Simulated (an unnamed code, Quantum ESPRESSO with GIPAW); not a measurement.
# Telling kinds of phosphorus apart in Si₇P₆O₂₉ glass

Phosphosilicate glass of composition Si₇P₆O₂₉, as a cell of 42 atoms that classical molecular dynamics quenched from the melt and PBE relaxed. Each point is one P atom, with its shielding from a GIPAW calculation (PBE, Quantum ESPRESSO) and the mean angle at its bridging oxygens. Qⁿ stands for a tetrahedron with n bridging oxygens.

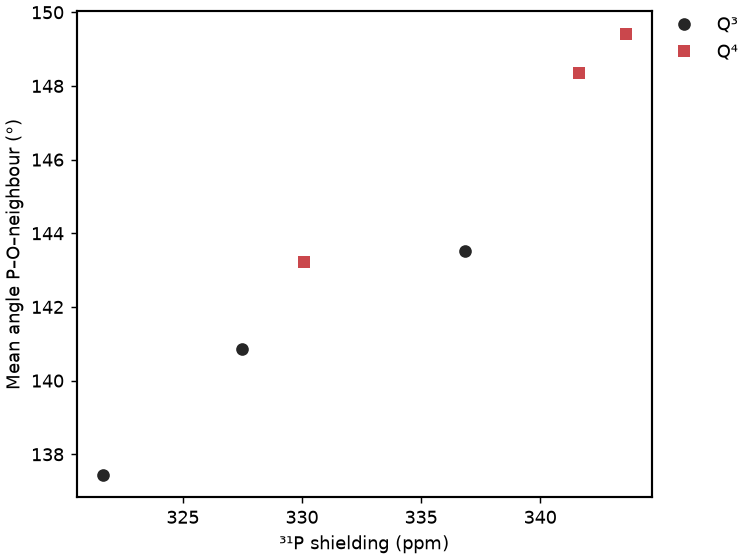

Q³ averages 328.7 ppm and Q⁴ 338.4 ppm. They overlap on this axis, so a line's position alone doesn't always tell them apart. Within each kind the shielding rises as the angle opens, by 2.32 ppm a degree (correlation 0.99). The cell is small and was quenched fast, so it shows how the kinds of atom differ, not how many of each a real glass holds.

Measured cost of this study's runs, whether or not they are used above (PBE, Si7P6O29, 42 atoms), on shared hosts:

| program | run | k-mesh | cutoff | hardware | wall time |
| --- | --- | --- | --- | --- | --- |
| unnamed code | cell relaxation | 2×2×2 | 420 eV | 8 threads of Arm Neoverse N1 | 5.9 min |

Each time is that of one step. Some steps read the files of earlier runs, which need not all be listed here.

[This study's Quantum ESPRESSO runs used a patched development version (8.0dev).]
